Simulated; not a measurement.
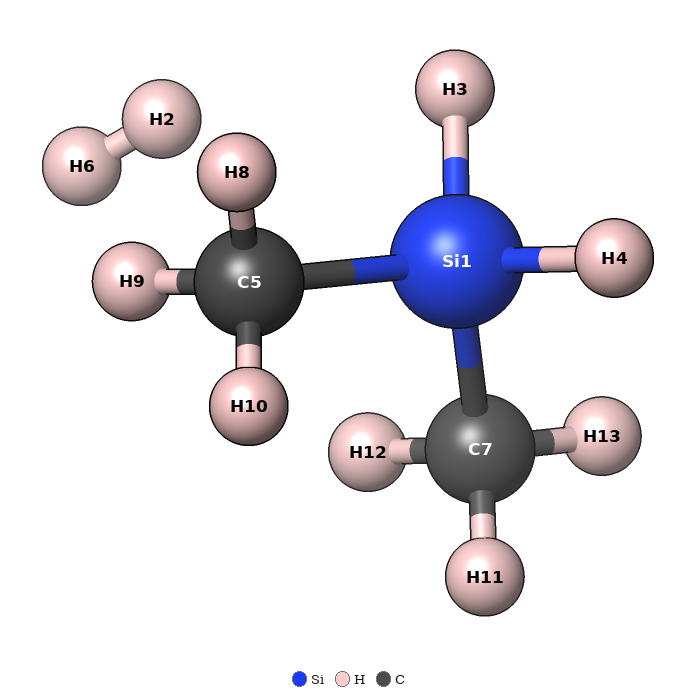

The atoms are numbered. Computed geometry: PBE0-D4/def2-TZVP optimisation. No frequency run is at hand to confirm it as a minimum.

> How are the neighbours of atom 5 arranged?

C5 has 4 neighbours (Si1 at 1.87, H8 at 1.09, H9 at 1.09, H10 at 1.09 Å); the arrangement is tetrahedral.

> What is the geometry at Si1?

Si1 has 4 neighbours (H3 at 1.49, H4 at 1.49, C5 at 1.87, C7 at 1.87 Å); the arrangement is tetrahedral.

The PBE0-D4/def2-TZVP run behind this (13 atoms in its input) took 3.3 min of wall time on 4 threads of AMD EPYC. The host was shared with other jobs. The program was a development build.
